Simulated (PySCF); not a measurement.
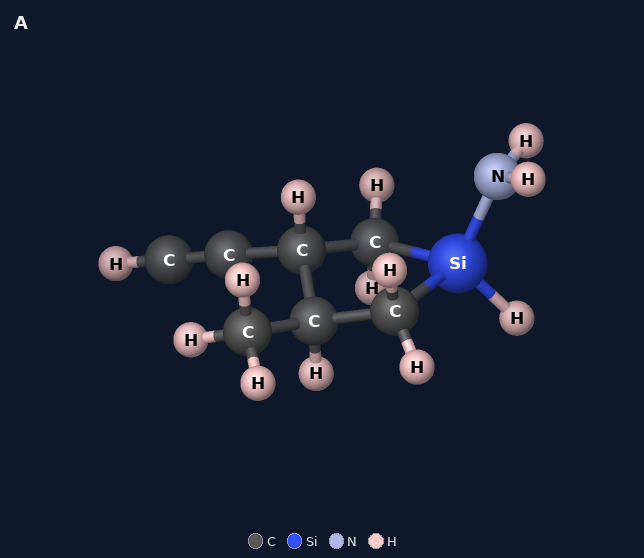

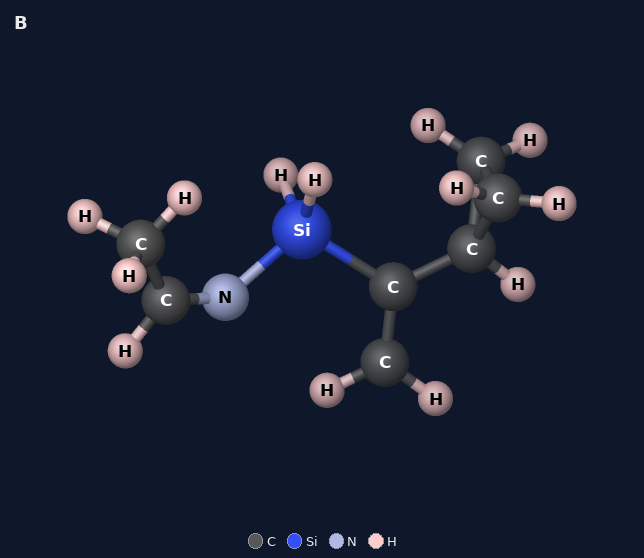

2 stationary structures of one formula. Geometries: PBE0-D3(BJ)/def2-SVP. Electronic energies: PBE0/pcSseg-1 (PySCF 2.14.0), without zero-point energy. No frequency run is at hand to confirm each as a minimum. Each is one conformer, not always the lowest.

> Which structure is the most stable?

A is lowest; B lies 19.0 kcal/mol above it. A is `C#C[C@@H]1C[Si@@H](N)C[C@H]1C`, B is `C=C([SiH2]/N=C\C)C1CC1`.

Give E(B) − E(A) in kcal/mol at these levels too: PBE0/def2-SVPD; PBE0-D3(BJ)/def2-SVP; PBE0/pcSseg-1; ωB97X-D/pcSseg-1.

| level | E(B) − E(A) (kcal/mol) |
| --- | --- |
| PBE0/def2-SVPD | +19.1 |
| PBE0-D3(BJ)/def2-SVP | +17.9 |
| PBE0/pcSseg-1 | +19.0 |
| ωB97X-D/pcSseg-1 | +20.0 |

Cost: 8 timed runs behind this (inputs of 22 atoms) needed 35 s to 7.8 min of wall time each (median 2.1 min), on one thread of Arm Neoverse V2. The hosts were shared, so the times are rough.
